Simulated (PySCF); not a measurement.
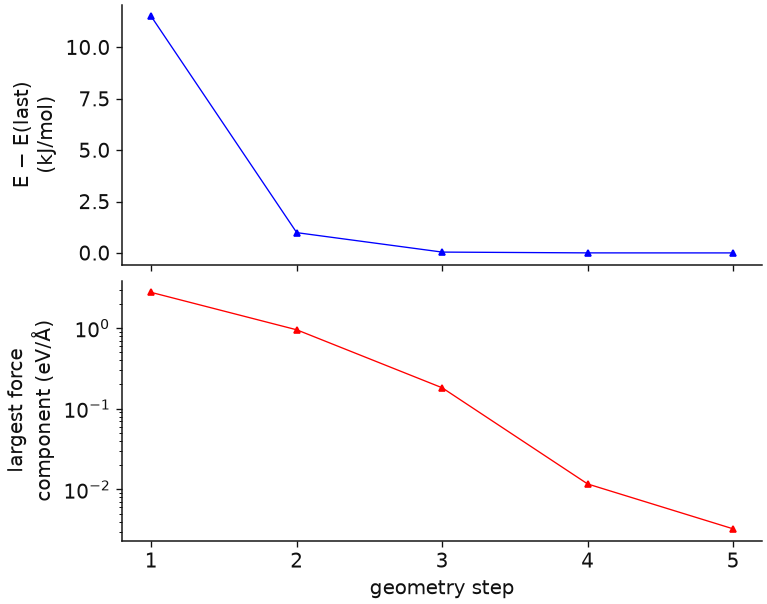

History of a geometry optimisation. The start has point group C2v, which is kept. A held symmetry can leave a saddle point.

The run: RuOCl2 molecule, multiplicity 3, by UKS-based PBE0, Ru def2-SVP with ECP28, O def2-SVP, Cl def2-SVP; non-relativistic Hamiltonian with scalar-relativistic core potentials; density fitting in PySCF 2.14.0.

### How did it end, and what did it gain?

The optimisation met its thresholds at geometry 5, counting the start as the first. The energy fell by about 12 kJ/mol from the first step to the last. The largest force component goes from about 2.8 eV/Å at the start to 3 × 10⁻³ eV/Å at the end.

Cost: the PySCF run behind this (4 atoms in its input) took 8 s on 4 threads (processor not recorded).
